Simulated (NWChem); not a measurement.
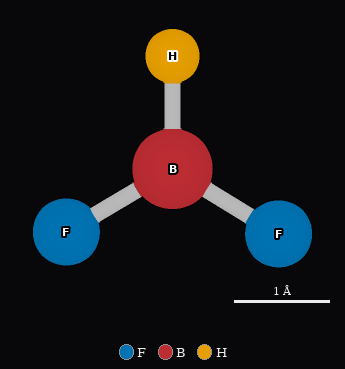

Figure 1. The input geometry (ball-and-stick view, seen on its broad side). Bond lengths as drawn: B–F 1.31 Å and B–H 1.19 Å.

## Single-point calculation of BHF₂

BHF₂, SMILES FBF, computed with revM06-L/6-311G*, RKS (NWChem 7.3.0).

The geometry comes from this level: PBE0-D4/def2-TZVP.

Input
```
start work
title "BF2H"
memory 2200 mb
geometry units angstroms autosym 0.1 nocenter noautoz
  F      1.154300     0.456900    -0.361900
  B     -0.001900    -0.031000     0.025200
  F     -1.095400     0.528700    -0.438900
  H     -0.057000    -0.954600     0.775600
end
basis spherical bse
  * library 6-311G*
end
dft
  xc revm06-l
  grid fine
  convergence energy 1e-08
  maxiter 75
  mulliken
  print low
end
task dft energy
```

Run on 1 thread of Intel Xeon @ 2.60GHz (Ice Lake), 24 GiB of memory available, shared host.

Launch command:
```bash
nwchem work.nw > work.out
```

The program's output
```
Northwest Computational Chemistry Package (NWChem) 7.3.0
             --------------------------------------------------------

           Job information
           ---------------

    nwchem branch   = 7.3.0
    use scalapack   = T
    input           = work.nw
    prefix          = work.
    data base       = ./work.db
    status          = startup
    nproc           =        1

           Memory information
           ------------------

    heap     =     72089600 doubles =      550.0 Mbytes
    stack    =     72089597 doubles =      550.0 Mbytes
    global   =    144179200 doubles =     1100.0 Mbytes (distinct from heap & stack)
    total    =    288358397 doubles =     2200.0 Mbytes
    verify   = yes
    hardfail = no

           Directory information
           ---------------------

  0 permanent = .
  0 scratch   = .

                                NWChem Input Module
                                -------------------

                                       BF2H
                                       ----

 Scaling coordinates for geometry "geometry" by  1.889725989
 (inverse scale =  0.529177249)

 C2V symmetry detected

                             Geometry "geometry" -> ""
                             -------------------------

 Output coordinates in angstroms (scale by  1.889725989 to convert to a.u.)

  No.       Tag          Charge          X              Y              Z
 ---- ---------------- ---------- -------------- -------------- --------------
    1 F                    9.0000    -1.12608107     0.00000000     0.18634460
    2 B                    5.0000     0.00000000     0.00000000    -0.48929185
    3 F                    9.0000     1.12608107     0.00000000     0.18634460
    4 H                    1.0000     0.00000000     0.00000000    -1.68058238

      Atomic Mass
      -----------

      F                 18.998400
      B                 11.009310
      H                  1.007825

 Effective nuclear repulsion energy (a.u.)      61.8885592012

            Nuclear Dipole moment (a.u.)
            ----------------------------
        X                 Y               Z
 ---------------- ---------------- ----------------
     0.0000000000     0.0000000000    -1.4604535356

      Symmetry information
      --------------------

 Group name             C2v
 Group number             16
 Group order               4
 No. of unique centers     3

      Symmetry unique atoms

     1    2    4

            XYZ format geometry
            -------------------
     4
 geometry
 F                    -1.12608107     0.00000000     0.18634460
 B                     0.00000000     0.00000000    -0.48929185
 F                     1.12608107     0.00000000     0.18634460
 H                     0.00000000     0.00000000    -1.68058238

 ==============================================================================
                                internuclear distances
 ------------------------------------------------------------------------------
       center one      |      center two      | atomic units |  angstroms
 ------------------------------------------------------------------------------
    2 B                |   1 F                |     2.48162  |     1.31322
    3 F                |   2 B                |     2.48162  |     1.31322
    4 H                |   2 B                |     2.25121  |     1.19129
 ------------------------------------------------------------------------------
                         number of included internuclear distances:          3
 ==============================================================================

 ==============================================================================
                                 internuclear angles
 ------------------------------------------------------------------------------
        center 1       |       center 2       |       center 3       |  degrees
 ------------------------------------------------------------------------------
    1 F                |   2 B                |   3 F                |   118.07
    1 F                |   2 B                |   4 H                |   120.96
    3 F                |   2 B                |   4 H                |   120.96
 ------------------------------------------------------------------------------
                            number of included internuclear angles:          3
 ==============================================================================

 Summary of "ao basis" -> "" (spherical)
 ------------------------------------------------------------------------------
       Tag                 Description            Shells   Functions and Types
 ---------------- ------------------------------  ------  ---------------------
 *                          6-311G*                   on all atoms

                                 NWChem DFT Module
                                 -----------------

                                       BF2H

                      Basis "ao basis" -> "ao basis" (spherical)
                      -----
  [basis functions not shown]

 Summary of "ao basis" -> "ao basis" (spherical)
 ------------------------------------------------------------------------------
       Tag                 Description            Shells   Functions and Types
 ---------------- ------------------------------  ------  ---------------------
 F                          6-311G*                  8       18   4s3p1d
 B                          6-311G*                  8       18   4s3p1d
 H                          6-311G*                  3        3   3s

  Caching 1-el integrals
   Time after variat. SCF:      0.1

     ---------------------------------------------
      Total Density - Mulliken Population Analysis
     ---------------------------------------------

    Atom       Charge   Shell Charges
 -----------   ------   -------------------------------------------------------
    1 F    9     9.40   1.08  0.92  1.20  1.11  2.54  0.79  1.76  0.00
    2 B    5     4.20   1.13  0.86  0.30  0.66  0.65  0.28  0.13  0.20
    3 F    9     9.40   1.08  0.92  1.20  1.11  2.54  0.79  1.76  0.00
    4 H    1     1.00   0.24  0.47  0.29
   Time prior to 1st pass:      0.1

           Memory utilization after 1st SCF pass:
           Heap Space remaining (MW):       37.99            37991920
          Stack Space remaining (MW):       72.09            72089140

   convergence    iter        energy       DeltaE   RMS-Dens  Diis-err    time
 ---------------- ----- ----------------- --------- --------- ---------  ------
 d= 0,ls=0.0,diis     1   -225.1705397905 -2.87D+02  1.32D-02  7.57D-01     0.3
 d= 0,ls=0.0,diis     2   -225.1398391899  3.07D-02  7.18D-03  1.24D+00     0.5
 d= 0,ls=0.0,diis     3   -225.2378185550 -9.80D-02  1.09D-03  2.84D-02     0.6
 d= 0,ls=0.0,diis     4   -225.2395321739 -1.71D-03  3.53D-04  9.80D-04     0.8
 d= 0,ls=0.0,diis     5   -225.2396219974 -8.98D-05  5.14D-05  1.02D-05     1.0
  Resetting Diis
 d= 0,ls=0.0,diis     6   -225.2396232217 -1.22D-06  7.02D-06  1.14D-07     1.1
 d= 0,ls=0.0,diis     7   -225.2396232403 -1.85D-08  1.53D-06  1.41D-09     1.3
 d= 0,ls=0.0,diis     8   -225.2396232405 -1.93D-10  3.29D-07  5.38D-10     1.5

         Total DFT energy =     -225.239623240460
      One electron energy =     -435.287352340255
           Coulomb energy =      173.572256512350
    Exchange-Corr. energy =      -25.413086613740
 Nuclear repulsion energy =       61.888559201185

 Numeric. integr. density =       23.999999986232

     Total iterative time =      1.4s

                  Occupations of the irreducible representations
                  ----------------------------------------------

                     irrep           alpha         beta
                     --------     --------     --------
                     a1                6.0          6.0
                     a2                1.0          1.0
                     b1                4.0          4.0
                     b2                1.0          1.0

     ---------------------------------------------
      Total Density - Mulliken Population Analysis
     ---------------------------------------------

    Atom       Charge   Shell Charges
 -----------   ------   -------------------------------------------------------
    1 F    9     9.18   1.08  0.91  1.16  1.10  2.42  0.80  1.70  0.00
    2 B    5     4.55   1.13  0.85  0.46  0.65  0.89  0.13  0.18  0.26
    3 F    9     9.18   1.08  0.91  1.16  1.10  2.42  0.80  1.70  0.00
    4 H    1     1.08   0.28  0.52  0.28

     -------------------------------------------
      Total Density - Lowdin Population Analysis
     -------------------------------------------

    Atom       Charge   Shell Charges
 -----------   ------   -------------------------------------------------------
    1 F    9     8.86   1.03  0.96  1.18  0.95  2.36  0.67  1.72  0.01
    2 B    5     5.22   1.07  0.90  0.46  0.46  0.98  0.29  0.46  0.61
    3 F    9     8.86   1.03  0.96  1.18  0.95  2.36  0.67  1.72  0.01
    4 H    1     1.06   0.27  0.48  0.30

 Task  times  cpu:        1.5s     wall:        1.5s
 Total times  cpu:        1.5s     wall:        1.5s
```

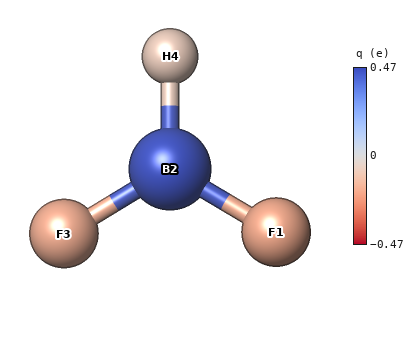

Figure 2. Mulliken charges, as the colour of each atom (ball-and-stick view, seen on its broad side; atoms are numbered from 1 in the order of the input). By element: F −0.18, B +0.45 and H −0.08 e.

Key numbers

```json
{"quantity": "outcome", "value": "converged"}
{"quantity": "total energy", "value": "−225.239623 hartree"}
{"quantity": "wall time", "value": "2 s"}
{"quantity": "peak memory", "value": "0.11 GiB"}
```

Notes

Settings chosen away from the usual ones: symtol set to 0.1; max_iter set to 75.
